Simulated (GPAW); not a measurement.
# Settings that the conductance of a W chain with an O atom bridging one bond needs, part 4 of 4

How do the numerical settings move the conductance of a W chain with an O atom bridging one bond?

GPAW 26.7.0; GPAW LCAO, PAW setups; Landauer transmission from Green's functions with principal layers (ASE), zero bias.

So far, transmission at the Fermi level (one spin): step 2 (base settings) 4.74; step 13 (varying the width of the vacuum box) 4.76; step 14 (width of the vacuum box, box 6 Å) 4.72; step 15 (varying the width of the vacuum box, box 7.5 × 7.5 Å) 4.73; step 16 (varying the width of the vacuum box, box 11 × 11 Å) 4.74.

### 17. Varying the width of the vacuum box, box 13 × 13 Å

The cell differs from the one that the last finished run ended in (a 11.000 → 13.000 Å, b 11.000 → 13.000 Å).

Contents of run.py:

```python
import json
import numpy as np
from ase import Atoms
from ase.transport.calculators import TransportCalculator
from gpaw import GPAW, FermiDirac
from gpaw.lcao.tools import get_lcao_hamiltonian
from scipy.linalg import eigh

# The junction with lead layers at both ends, along the third cell vector
device = Atoms(
    ['W', 'W', 'W', 'W', 'W', 'W', 'W', 'O', 'W', 'W', 'W', 'W', 'W', 'W', 'W'],
    positions=[
        [6.50000, 6.50000, 1.12500],
        [6.50000, 6.50000, 3.37500],
        [6.50000, 6.50000, 5.62500],
        [6.50000, 6.50000, 7.87500],
        [6.50000, 6.50000, 10.12500],
        [6.50000, 6.50000, 12.37500],
        [6.50000, 6.50000, 14.62500],
        [7.58709, 6.50000, 15.85000],
        [6.50000, 6.50000, 17.07500],
        [6.50000, 6.50000, 19.32500],
        [6.50000, 6.50000, 21.57500],
        [6.50000, 6.50000, 23.82500],
        [6.50000, 6.50000, 26.07500],
        [6.50000, 6.50000, 28.32500],
        [6.50000, 6.50000, 30.57500]],
    cell=[[13.0, 0.0, 0.0], [0.0, 13.0, 0.0], [0.0, 0.0, 31.7]],
    pbc=True)

# One principal layer of the lead: the first 5 atoms of the device
lead = Atoms(
    ['W', 'W', 'W', 'W', 'W'],
    positions=[
        [6.50000, 6.50000, 1.12500],
        [6.50000, 6.50000, 3.37500],
        [6.50000, 6.50000, 5.62500],
        [6.50000, 6.50000, 7.87500],
        [6.50000, 6.50000, 10.12500]],
    cell=[[13.0, 0.0, 0.0], [0.0, 13.0, 0.0], [0.0, 0.0, 11.25]],
    pbc=True)

settings = dict(mode='lcao', basis='dzp', xc='PBE', h=0.18,
                occupations=FermiDirac(0.1), maxiter=250,
                mixer=dict(beta=0.1, nmaxold=8, weight=100.0),
                convergence=dict(density=0.0001))
energies = np.arange(-2, 2 + 1e-9, 0.05)
eta = 0.0001
n1, n2 = 1, 1
# k and -k transmit alike, so half of the mesh across the current serves
mesh = [(i, j) for i in range(n1) for j in range(n2) if (i, j) <= (-i % n1, -j % n2)]
weights = np.array([1 if (i, j) == (-i % n1, -j % n2) else 2 for i, j in mesh]) / (n1 * n2)

# [... helper functions left out ...]
fermi_lead = ground_state(lead, (1, 1, 10), 'lead.txt')
fermi_device = ground_state(device, (1, 1, 3), 'device.txt')
# [... loop over the mesh left out, but for ...]
        # Shift the lead onto the potential of the device's first layer
        shift = ((H[:, 0, 0] - H0[:, 0, 0]) / S0[0, 0]).real.mean()
# [...]
kT = 8.617333e-5 * 77
bias = [0.1, 0.2, 0.5, 1.0, 1.5, 2.0]
# [... integrals and printing left out ...]
```

On the command line:

```console
> OMP_NUM_THREADS=1 OPENBLAS_NUM_THREADS=2 python run.py
```

Output:

```text
basis functions: device 419, principal layer 145
Fermi level: lead -3.5578 eV, device -3.5513 eV; lead shifted by 0.0078 eV
largest coupling past the next layer 7.88e-06 eV, largest misfit of the first layer 0.036 eV
  E-E_F (eV)   T (one spin)  [channel counts left out]
    -2.000    1.6611e+00
    -1.950    1.7385e+00
    -1.900    1.8099e+00
[...]
1.950    3.4499e-01
     2.000    2.2375e-01
conductance at 77 K: 4.7408 G0 a cell; thermopower -0.08252 uV/K
current from the zero-bias T(E) at 0.1 V: 36.725 uA
current from the zero-bias T(E) at 0.2 V: 73.412 uA
current from the zero-bias T(E) at 0.5 V: 182.83 uA
current from the zero-bias T(E) at 1.0 V: 360.32 uA
current from the zero-bias T(E) at 1.5 V: 523.1 uA
current from the zero-bias T(E) at 2.0 V: 663.47 uA
```

It took 4.3 min on 2 threads of Intel Xeon Platinum 8559C (Emerald Rapids), shared host; peak memory 2.8 GiB.

The conductance equals that of the base run to 0.2 %.

### 18. Convergence in the width of the vacuum box

The runs and the base run on one axis.

This step: convergence of the conductance (GPAW 26.7.0).

Conductance against width of the vacuum box:

| width of the vacuum box (Å) | conductance (G₀) |
| --- | --- |
| 5.00 | 4.76 |
| 6.00 | 4.72 |
| 7.50 | 4.73 |
| 9.00 | 4.74 |
| 11.00 | 4.74 |
| 13.00 | 4.74 |

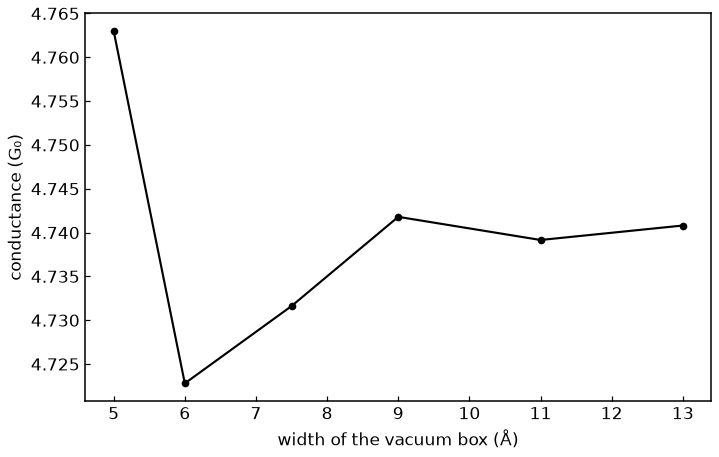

Conductance, plotted against width of the vacuum box.

### 19. Varying the k-points along the lead: lead_nz = 2

The lead's own mesh along the current sets its density and potential; where the lead is aligned to the junction's end layer, a rigid shift drops out.

This step: GPAW LCAO, PAW setups; Landauer transmission from Green's functions with principal layers (ASE), zero bias (GPAW 26.7.0).

Contents of run.py:

```python
import json
import numpy as np
from ase import Atoms
from ase.transport.calculators import TransportCalculator
from gpaw import GPAW, FermiDirac
from gpaw.lcao.tools import get_lcao_hamiltonian
from scipy.linalg import eigh

# The junction with lead layers at both ends, along the third cell vector
device = Atoms(
    ['W', 'W', 'W', 'W', 'W', 'W', 'W', 'O', 'W', 'W', 'W', 'W', 'W', 'W', 'W'],
    positions=[
        [4.50000, 4.50000, 1.12500],
        [4.50000, 4.50000, 3.37500],
        [4.50000, 4.50000, 5.62500],
        [4.50000, 4.50000, 7.87500],
        [4.50000, 4.50000, 10.12500],
        [4.50000, 4.50000, 12.37500],
        [4.50000, 4.50000, 14.62500],
        [5.58709, 4.50000, 15.85000],
        [4.50000, 4.50000, 17.07500],
        [4.50000, 4.50000, 19.32500],
        [4.50000, 4.50000, 21.57500],
        [4.50000, 4.50000, 23.82500],
        [4.50000, 4.50000, 26.07500],
        [4.50000, 4.50000, 28.32500],
        [4.50000, 4.50000, 30.57500]],
    cell=[[9.0, 0.0, 0.0], [0.0, 9.0, 0.0], [0.0, 0.0, 31.7]],
    pbc=True)

# One principal layer of the lead: the first 5 atoms of the device
lead = Atoms(
    ['W', 'W', 'W', 'W', 'W'],
    positions=[
        [4.50000, 4.50000, 1.12500],
        [4.50000, 4.50000, 3.37500],
        [4.50000, 4.50000, 5.62500],
        [4.50000, 4.50000, 7.87500],
        [4.50000, 4.50000, 10.12500]],
    cell=[[9.0, 0.0, 0.0], [0.0, 9.0, 0.0], [0.0, 0.0, 11.25]],
    pbc=True)

settings = dict(mode='lcao', basis='dzp', xc='PBE', h=0.18,
                occupations=FermiDirac(0.1), maxiter=250,
                mixer=dict(beta=0.1, nmaxold=8, weight=100.0),
                convergence=dict(density=0.0001))
energies = np.arange(-2, 2 + 1e-9, 0.05)
eta = 0.0001
n1, n2 = 1, 1
# k and -k transmit alike, so half of the mesh across the current serves
mesh = [(i, j) for i in range(n1) for j in range(n2) if (i, j) <= (-i % n1, -j % n2)]
weights = np.array([1 if (i, j) == (-i % n1, -j % n2) else 2 for i, j in mesh]) / (n1 * n2)

# [... helper functions left out ...]
fermi_lead = ground_state(lead, (1, 1, 2), 'lead.txt')
fermi_device = ground_state(device, (1, 1, 3), 'device.txt')
# [... loop over the mesh left out, but for ...]
        # Shift the lead onto the potential of the device's first layer
        shift = ((H[:, 0, 0] - H0[:, 0, 0]) / S0[0, 0]).real.mean()
# [...]
kT = 8.617333e-5 * 77
bias = [0.1, 0.2, 0.5, 1.0, 1.5, 2.0]
# [... integrals and printing left out ...]
```

Output:

```text
basis functions: device 419, principal layer 145
Fermi level: lead -2.6532 eV, device -2.6408 eV; lead shifted by -0.0324 eV
largest coupling past the next layer 7.88e-06 eV, largest misfit of the first layer 0.085 eV
  E-E_F (eV)   T (one spin)  [channel counts left out]
    -2.000    1.6838e+00
    -1.950    1.7224e+00
    -1.900    1.7657e+00
    -1.850    1.8148e+00
    -1.800    1.8693e+00
    -1.750    1.9276e+00
    -1.700    1.9901e+00
    -1.650    2.0492e+00
    -1.600    2.1087e+00
    -1.550    2.1660e+00
    -1.500    2.2208e+00
    -1.450    2.2731e+00
    -1.400    2.3236e+00
    -1.350    2.3727e+00
    -1.300    2.4213e+00
    -1.250    2.4696e+00
[...]
1.650    2.2125e+00
     1.700    1.2557e+00
     1.750    9.9520e-01
     1.800    9.6936e-01
     1.850    5.7028e-01
     1.900    4.1429e-01
     1.950    3.4569e-01
     2.000    3.2400e-01
conductance at 77 K: 4.7284 G0 a cell; thermopower -0.131 uV/K
current from the zero-bias T(E) at 0.1 V: 36.619 uA
current from the zero-bias T(E) at 0.2 V: 73.157 uA
current from the zero-bias T(E) at 0.5 V: 181.92 uA
current from the zero-bias T(E) at 1.0 V: 358.8 uA
current from the zero-bias T(E) at 1.5 V: 520.32 uA
current from the zero-bias T(E) at 2.0 V: 660.42 uA
```

Elapsed: 3.7 min, on 2 threads; peak memory 1.9 GiB.

Numbers from this step:

```yaml
conductance: 4.728 G₀
largest_misfit_of_the_first_principal_layer: 0.08487 eV
shift_that_aligns_the_lead: -0.03244 eV
transmission_at_the_fermi_level_one_spin: 4.729
```

One spin. Table of transmission, zone mean by energy, zero at the Fermi level:

| energy (eV) | transmission, zone mean |
| --- | --- |
| -2.000 | 1.68 |
| -1.800 | 1.87 |
| -1.600 | 2.11 |
| -1.400 | 2.32 |
| -1.200 | 2.52 |
| -1.000 | 2.73 |
| -0.800 | 3.05 |
| -0.600 | 4.09 |
| -0.400 | 4.45 |
| -0.200 | 4.62 |
| 0.000 | 4.73 |
| 0.050 | 4.74 |
| 0.200 | 4.72 |
| 0.400 | 4.68 |
| 0.600 | 4.57 |
| 0.800 | 4.38 |
| 1.000 | 4.20 |
| 1.200 | 3.85 |
| 1.400 | 3.40 |
| 1.600 | 2.47 |
| 1.800 | 0.969 |
| 2.000 | 0.324 |

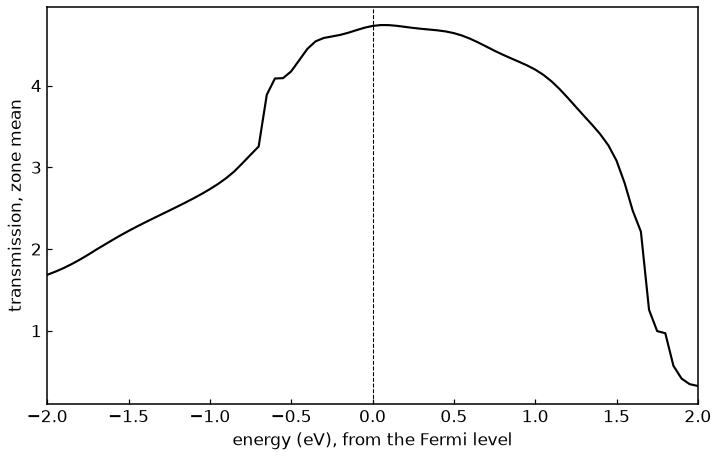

Transmission, zone mean, plotted against energy.

Not self-consistent under bias; the bias window is split evenly. The current through one cell, from the zero-bias transmission by bias:

| bias (V) | current through one cell, from the zero-bias transmission (mA) |
| --- | --- |
| 0.100 | 0.0366 |
| 0.200 | 0.0732 |
| 0.500 | 0.182 |
| 1.000 | 0.359 |
| 1.500 | 0.520 |
| 2.000 | 0.660 |

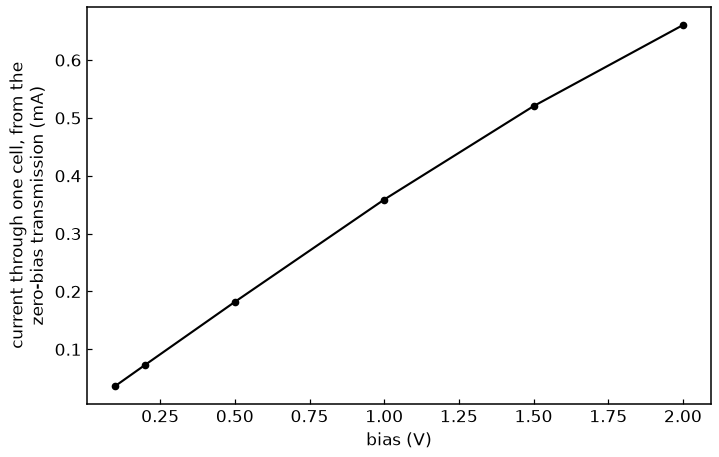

Current through one cell, from the zero-bias transmission, plotted against bias.

The conductance, 4.73 G₀, lies 0.3 % below that of the base run.

### 20. K-points along the lead: lead_nz = 4

Edit run.py of step 19 so:

```diff
@@ -54,3 +54,3 @@
 # [... helper functions left out ...]
-fermi_lead = ground_state(lead, (1, 1, 2), 'lead.txt')
+fermi_lead = ground_state(lead, (1, 1, 4), 'lead.txt')
 fermi_device = ground_state(device, (1, 1, 3), 'device.txt')
```

Output:

```text
basis functions: device 419, principal layer 145
Fermi level: lead -2.6540 eV, device -2.6408 eV; lead shifted by 0.0269 eV
largest coupling past the next layer 7.88e-06 eV, largest misfit of the first layer 0.041 eV
  E-E_F (eV)   T (one spin)  [channel counts left out]
    -2.000    1.8641e+00
    -1.950    1.8387e+00
    -1.900    1.8314e+00
    -1.850    1.8456e+00
    -1.800    1.8789e+00
    -1.750    1.9266e+00
    -1.700    1.9833e+00
    -1.650    2.0430e+00
    -1.600    2.1021e+00
    -1.550    2.1575e+00
    -1.500    2.2082e+00
    -1.450    2.2545e+00
    -1.400    2.2976e+00
    -1.350    2.3388e+00
    -1.300    2.3798e+00
    -1.250    2.4217e+00
[...]
1.650    2.2681e+00
     1.700    1.7139e+00
     1.750    1.1070e+00
     1.800    8.5968e-01
     1.850    6.4769e-01
     1.900    4.1423e-01
     1.950    3.3168e-01
     2.000    3.0955e-01
conductance at 77 K: 4.7187 G0 a cell; thermopower -0.04933 uV/K
current from the zero-bias T(E) at 0.1 V: 36.556 uA
current from the zero-bias T(E) at 0.2 V: 73.087 uA
current from the zero-bias T(E) at 0.5 V: 182.16 uA
current from the zero-bias T(E) at 1.0 V: 359.29 uA
current from the zero-bias T(E) at 1.5 V: 522.09 uA
current from the zero-bias T(E) at 2.0 V: 661.79 uA
```

Elapsed: 4.2 min, on 2 threads; peak memory 1.9 GiB.

Numbers from this step:

| Item | Value |
| --- | --- |
| conductance | 4.719 G₀ |
| largest misfit of the first principal layer | 0.04090 eV |
| shift that aligns the lead | 0.02687 eV |
| transmission at the Fermi level (one spin) | 4.719 |

One spin. Transmission, zone mean against energy, zero at the Fermi level:

| energy (eV) | transmission, zone mean |
| --- | --- |
| -2.0000 | 1.86 |
| -1.7500 | 1.93 |
| -1.5000 | 2.21 |
| -1.2500 | 2.42 |
| -1.0000 | 2.69 |
| -0.7500 | 3.13 |
| -0.5000 | 4.29 |
| -0.2500 | 4.61 |
| 0.0000 | 4.72 |
| 0.1500 | 4.73 |
| 0.2500 | 4.72 |
| 0.5000 | 4.63 |
| 0.7500 | 4.46 |
| 1.0000 | 4.14 |
| 1.2500 | 3.74 |
| 1.5000 | 3.05 |
| 1.7500 | 1.11 |
| 2.0000 | 0.310 |

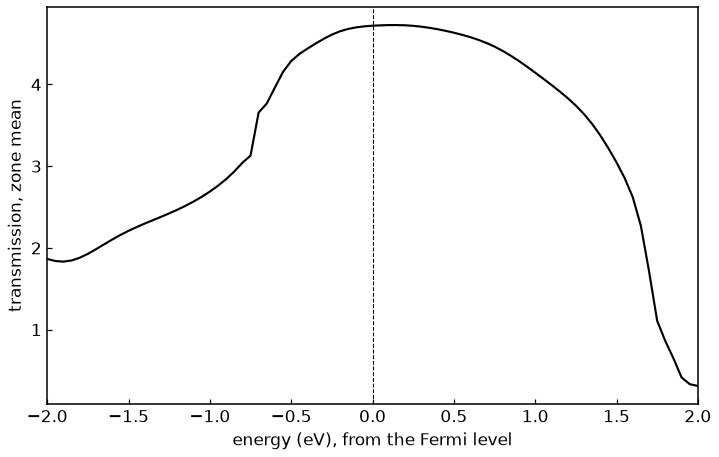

Transmission, zone mean, plotted against energy.

Not self-consistent under bias; the bias window is split evenly. Current through one cell, from the zero-bias transmission against bias:

| bias (V) | current through one cell, from the zero-bias transmission (mA) |
| --- | --- |
| 0.100 | 0.0366 |
| 0.200 | 0.0731 |
| 0.500 | 0.182 |
| 1.000 | 0.359 |
| 1.500 | 0.522 |
| 2.000 | 0.662 |

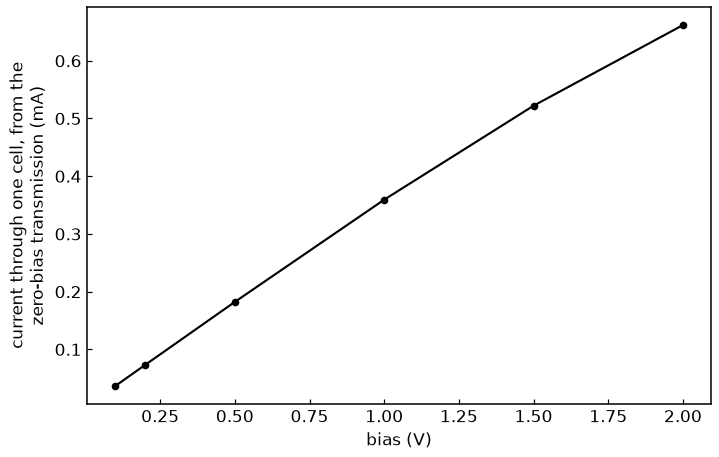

Current through one cell, from the zero-bias transmission, plotted against bias.

The conductance, 4.72 G₀, lies 0.5 % below that of the base run.

### 21. Varying the k-points along the lead: lead_nz = 8

Edit run.py of step 20 so:

```diff
@@ -54,3 +54,3 @@
 # [... helper functions left out ...]
-fermi_lead = ground_state(lead, (1, 1, 4), 'lead.txt')
+fermi_lead = ground_state(lead, (1, 1, 8), 'lead.txt')
 fermi_device = ground_state(device, (1, 1, 3), 'device.txt')
```

Output:

```text
basis functions: device 419, principal layer 145
Fermi level: lead -2.6598 eV, device -2.6408 eV; lead shifted by 0.0302 eV
largest coupling past the next layer 7.88e-06 eV, largest misfit of the first layer 0.053 eV
  E-E_F (eV)   T (one spin)  [channel counts left out]
    -2.000    1.7366e+00
    -1.950    1.7787e+00
    -1.900    1.8169e+00
[...]
1.950    3.3415e-01
     2.000    3.1128e-01
conductance at 77 K: 4.7199 G0 a cell; thermopower -0.04605 uV/K
current from the zero-bias T(E) at 0.1 V: 36.567 uA
current from the zero-bias T(E) at 0.2 V: 73.117 uA
current from the zero-bias T(E) at 0.5 V: 182.27 uA
current from the zero-bias T(E) at 1.0 V: 359.43 uA
current from the zero-bias T(E) at 1.5 V: 523.61 uA
current from the zero-bias T(E) at 2.0 V: 663.54 uA
```

Wall time 4.1 min (2 threads); peak memory 1.9 GiB.

The conductance, 4.72 G₀, lies 0.5 % below that of the base run.

### 22. Varying the k-points along the lead: lead_nz = 30

Edit run.py of step 21 so:

```diff
@@ -54,3 +54,3 @@
 # [... helper functions left out ...]
-fermi_lead = ground_state(lead, (1, 1, 8), 'lead.txt')
+fermi_lead = ground_state(lead, (1, 1, 30), 'lead.txt')
 fermi_device = ground_state(device, (1, 1, 3), 'device.txt')
```

Output:

```text
basis functions: device 419, principal layer 145
Fermi level: lead -2.6636 eV, device -2.6408 eV; lead shifted by 0.0096 eV
largest coupling past the next layer 7.88e-06 eV, largest misfit of the first layer 0.036 eV
  E-E_F (eV)   T (one spin)  [channel counts left out]
    -2.000    1.5801e+00
    -1.950    1.6912e+00
    -1.900    1.8013e+00
[...]
1.950    3.3265e-01
     2.000    3.1042e-01
conductance at 77 K: 4.7049 G0 a cell; thermopower -0.03835 uV/K
current from the zero-bias T(E) at 0.1 V: 36.45 uA
current from the zero-bias T(E) at 0.2 V: 72.879 uA
current from the zero-bias T(E) at 0.5 V: 181.75 uA
current from the zero-bias T(E) at 1.0 V: 359 uA
current from the zero-bias T(E) at 1.5 V: 519.97 uA
current from the zero-bias T(E) at 2.0 V: 642.25 uA
```

Wall time 5.1 min (2 threads); peak memory 1.9 GiB.

One spin. Table of transmission, zone mean by energy, zero at the Fermi level:

| energy (eV) | transmission, zone mean |
| --- | --- |
| -2.0000 | 1.58 |
| -1.7500 | 2.01 |
| -1.5000 | 2.27 |
| -1.3000 | 2.58 |
| -1.2500 | 2.53 |
| -1.0000 | 1.55 |
| -0.7500 | 3.17 |
| -0.5000 | 4.28 |
| -0.2500 | 4.62 |
| 0.0000 | 4.71 |
| 0.1000 | 4.71 |
| 0.2500 | 4.70 |
| 0.5000 | 4.63 |
| 0.7500 | 4.46 |
| 1.0000 | 4.15 |
| 1.2500 | 3.74 |
| 1.5000 | 3.05 |
| 1.7500 | 1.10 |
| 2.0000 | 0.310 |

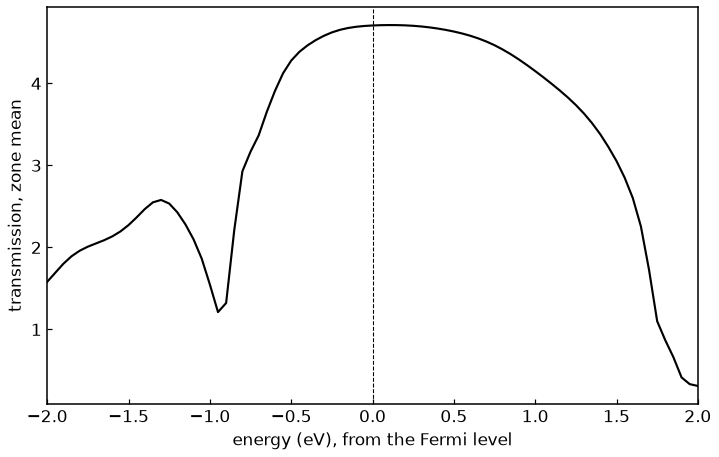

Transmission, zone mean, plotted against energy.

The conductance, 4.70 G₀, lies 0.8 % below that of the base run.

### 23. Convergence in the k-points along the lead

The runs and the base run on one axis.

This step: convergence of the conductance (GPAW 26.7.0).

Table of conductance by k-points along the lead:

| k-points along the lead | conductance (G₀) |
| --- | --- |
| 2.0 | 4.73 |
| 4.0 | 4.72 |
| 8.0 | 4.72 |
| 10.0 | 4.74 |
| 30.0 | 4.70 |

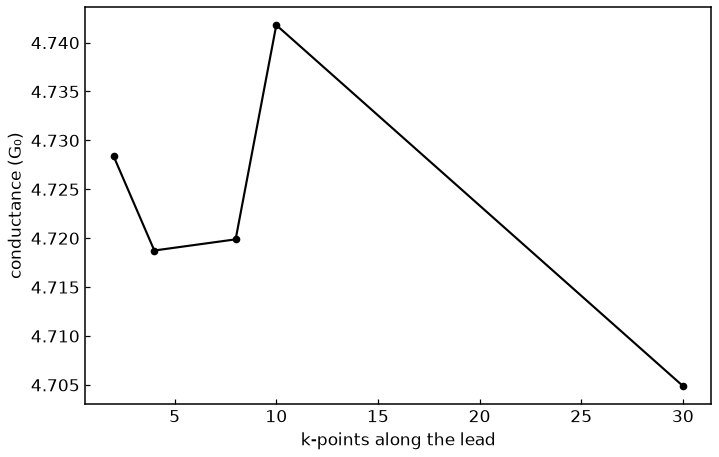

Conductance, plotted against k-points along the lead.

### 24. Outcome

| Property | Result |
| --- | --- |
| conductance at the base settings | 4.74 G₀ |
| range over the periods in a principal layer (3 to 6) | 4.71 to 4.85 G₀ |
| range over the grid spacing (0.14 to 0.3 Å) | 4.74 to 4.86 G₀ |
| range over the width of the vacuum box (5 to 13 Å) | 4.72 to 4.76 G₀ |
| range over the k-points along the lead (2 to 30) | 4.70 to 4.74 G₀ |

What this shows: At the base settings the conductance, averaged at 77 K, is 4.74 G₀. In the periods in a principal layer, no value tried moves the conductance by 3 %. In the grid spacing, no value tried moves the conductance by 3 %. In the width of the vacuum box, no value tried moves the conductance by 3 %. In the k-points along the lead, no value tried moves the conductance by 3 %. T is read at the junction's Fermi level after the lead is aligned to it, so the test of the lead's mesh is blind to a shift of the lead's own level, and the junction's own mesh wasn't varied. Over the ranges tried, the periods in a principal layer moves it most, counted as a ratio. The geometry was built from estimated bond lengths and not relaxed, so the numbers describe this model structure. The run had no spin polarisation, so a magnetic state, which chains and small molecules with open shells often have, wasn't tested. Spin-orbit coupling is left out, which matters for the heavy atoms here. An evenly spaced straight chain is an idealisation: free chains tend to dimerise, zigzag or, where a band edge lies near the Fermi level, turn magnetic. The currents use the zero-bias T(E) throughout, which holds only while the bias is small against the distance to the nearest feature.

[Logs are printed without paths, hosts, clocks, repeated set-up lines and the standing remarks that a program may print on its own settings, such as how far it seeks lower states.]

[Hosts, paths, dates, database ids (printed as entryN), source tags and the programs' standing remarks are cut or masked in the printed files.]
